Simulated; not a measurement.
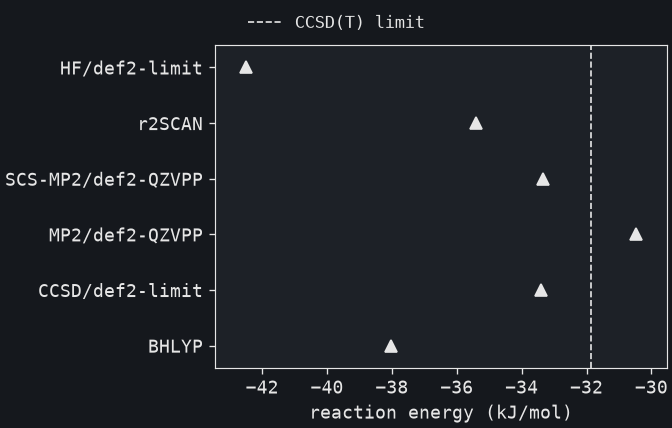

Electronic reaction energy of C₂H₇BFNO (CN(C)B(O)F) + HF (F) → C₂H₆BF₂N (CN(C)B(F)F) + H₂O (O) (SMILES in brackets) at several levels (functionals in def2-TZVPP unless a basis is named), isolated molecules at PBE0-D4 triple-zeta geometries, minima by their frequencies, no zero-point or thermal terms. The line is frozen-core CCSD(T) at the basis limit (MP2 extrapolated from triple and quadruple zeta, plus CCSD(T) less MP2 in a smaller set). The distance of SCS-MP2/def2-QZVPP and MP2/def2-QZVPP to the limit includes basis error.

Q: What range do the values span, the line included?

A: From −42.5 kJ/mol (HF/def2-limit) to −30.5 kJ/mol (MP2/def2-QZVPP).

Q: Which level comes closest to the line (CCSD(T) limit), and which misses most?

A: Closest MP2/def2-QZVPP (−30.5 kJ/mol), against −31.9 kJ/mol; farthest HF/def2-limit (−42.5 kJ/mol).

Known limits of this run: one conformer of each flexible molecule.
